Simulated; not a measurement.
Phonon calculation of C₂H₆NO (charge +1)

The run: phonon calculation of C₂H₆NO, charge +1, SMILES CO[CH+]N. Method and program: RKS PBE0/6-31G*.

It belongs to a series of runs on one base structure; here: vibrations at the highest image of the band.

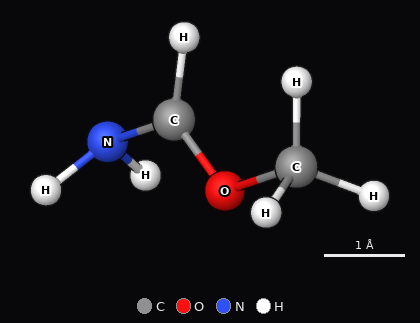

*The input geometry (ball-and-stick view, seen at a tilt).*

Bond lengths as drawn: C–H 1.09 to 1.10 Å, C–N 1.36 Å, C–O 1.26 to 1.47 Å and H–N 1.02 Å.

### Input
```yaml
crystal:
  periodic: [false, false, false]
  atoms:
    - { symbol: C, position_ang: [-0.245826, 1.206077, 1.086238] }
    - { symbol: O, position_ang: [0.042278, 0.508294, -0.171852] }
    - { symbol: C, position_ang: [0.055243, -0.744642, -0.252087] }
    - { symbol: "N", position_ang: [0.322429, -1.39473, -1.421114] }
    - { symbol: H, position_ang: [-0.42701, 0.482567, 1.882768] }
    - { symbol: H, position_ang: [-1.120126, 1.823204, 0.881262] }
    - { symbol: H, position_ang: [0.629805, 1.82464, 1.280719] }
    - { symbol: H, position_ang: [-0.156925, -1.323113, 0.655972] }
    - { symbol: H, position_ang: [-0.356723, -1.18794, -2.157084] }
    - { symbol: H, position_ang: [1.256865, -1.194358, -1.784832] }
total_charge: 1
basis:
  gaussian: { orbitals: "6-31G*" }
hamiltonian:
  xc: pbe0
phonons: {}
```

Hardware: 1 thread of Arm Neoverse N1, 98 GiB of memory available, shared host.

Run as:
```bash
dft run input.yaml --threads 1 --pin off --max-ram 2048MiB --backend cpu --events-out ev --progress --plain --runs-dir out
```

### The program's output
```
Engine: dft, aarch64-unknown-linux-gnu
Functional definition: PBE0
  parameter a = 0.25
  parameter kappa = 0.804
  parameter beta = 0.06672455060314922
  exchange = (1 - a)*pbe_x(kappa = kappa, mu = beta*pi^2/3) + a*exact_x
  correlation = pbe_c(beta = beta)
829 factors; integrals over basis functions are off by at most 3.8e-4 eV
mean field evaluation 1: about -5684.5793 eV, gradient 6.9e1 eV
mean field evaluation 2: about -5679.0136 eV, gradient 8.8e1 eV
mean field evaluation 4: about -5693.5900 eV, gradient 3.5e0 eV
mean field evaluation 8: about -5693.6069 eV, gradient 2.2e-2 eV
mean field -5693.60690189 eV, -209.2361943792 hartree, gradient 6.8e-5 eV, S^2 0.000000; 0 other end points of the search recorded, 0 dependent functions left out
the calculation of the forces begins
reference -5693.60691825 eV, -209.2361949803 hartree; 16, 16 occupied and 56, 56 virtual orbitals, 829 factors
these checks for a lower state are left out or cut short: stability, starts, cluster_reference, orbital_swaps, neighbouring_geometries, increment
829 factors; integrals over basis functions are off by at most 3.8e-4 eV
mean field evaluation 16: about -5693.6066 eV, gradient 1.3e-1 eV
mean field -5693.60670762 eV, -209.2361872398 hartree, gradient 1.4e-6 eV, S^2 0.000000; 0 other end points of the search recorded, 0 dependent functions left out
[... from here on the field's lines of each further geometry are left out, up to the last ...]
the calculation of the forces begins
reference -5693.60688560 eV, -209.2361937804 hartree; 16, 16 occupied and 56, 56 virtual orbitals, 829 factors
these checks for a lower state are left out or cut short: stability, starts, cluster_reference, orbital_swaps, neighbouring_geometries, increment
829 factors; integrals over basis functions are off by at most 3.8e-4 eV
mean field -5693.60687018 eV, -209.2361932139 hartree, gradient 2.6e-6 eV, S^2 0.000000; 0 other end points of the search recorded, 0 dependent functions left out
the calculation of the forces begins
reference -5693.60688655 eV, -209.2361938152 hartree; 16, 16 occupied and 56, 56 virtual orbitals, 829 factors
WARN: phonons: modes at or below zero, which the zero-point energy, F, S and C_V leave out: 1, the lowest at -915.27 cm⁻¹. A minimum has none, and a first-order saddle one
Total energy: -5693.60691825 eV, -209.2361949803 hartree
Atom 0 at    -0.245826     1.206077     1.086238 Å, force    -0.001605     0.000962     0.011953 eV/Å
Atom 1 at     0.042278     0.508294    -0.171852 Å, force     0.000527    -0.008335    -0.009599 eV/Å
Atom 2 at     0.055243    -0.744642    -0.252087 Å, force     0.000953     0.011651     0.002819 eV/Å
Atom 3 at     0.322429    -1.394730    -1.421114 Å, force    -0.000951    -0.002396     0.001297 eV/Å
Atom 4 at    -0.427010     0.482567     1.882768 Å, force    -0.000589     0.001638     0.000465 eV/Å
Atom 5 at    -1.120126     1.823204     0.881262 Å, force    -0.000077    -0.001274    -0.002955 eV/Å
Atom 6 at     0.629805     1.824640     1.280719 Å, force     0.001579    -0.001549    -0.001740 eV/Å
Atom 7 at    -0.156925    -1.323113     0.655972 Å, force    -0.000311    -0.001690    -0.001860 eV/Å
Atom 8 at    -0.356723    -1.187940    -2.157084 Å, force    -0.000750    -0.000433    -0.000179 eV/Å
Atom 9 at     1.256865    -1.194358    -1.784832 Å, force     0.001225     0.001425    -0.000200 eV/Å
Dipole moment:    -0.028239     0.092535     0.122359 e Å
Vibrations: -915.27 157.89 245.88 328.49 567.40 704.81 902.77 949.98 1173.87 1181.63 1226.58 1313.76 1431.66 1461.45 1478.85 1511.16 1595.68 1667.96 3118.74 3156.40 3242.18 3250.66 3476.50 3554.16 cm⁻¹, zero-point energy 2.337007 eV
```

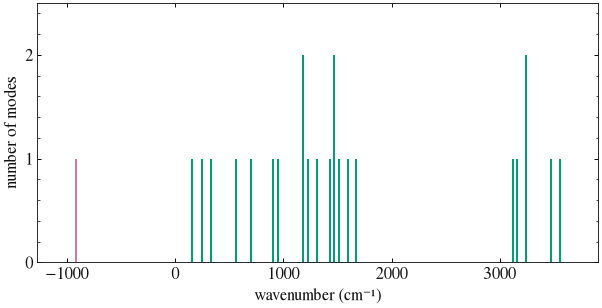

*Harmonic vibrational wavenumbers from the force constants; neighbouring modes closer than 20 cm⁻¹ are counted in one stick, and imaginary ones are drawn at negative wavenumbers.*

24 modes from 915i to 3554 cm⁻¹, 1 imaginary beyond 8i (915i cm⁻¹): a first-order saddle point, if the geometry is stationary.

### Results in brief

```tsv
quantity	value
outcome	converged
total energy	−5693.6069 eV
mean-field energy	−5693.6069 eV
largest force (length of the vector)	0.013 eV/Å
wall time	3 min
peak memory	0.13 GiB
```
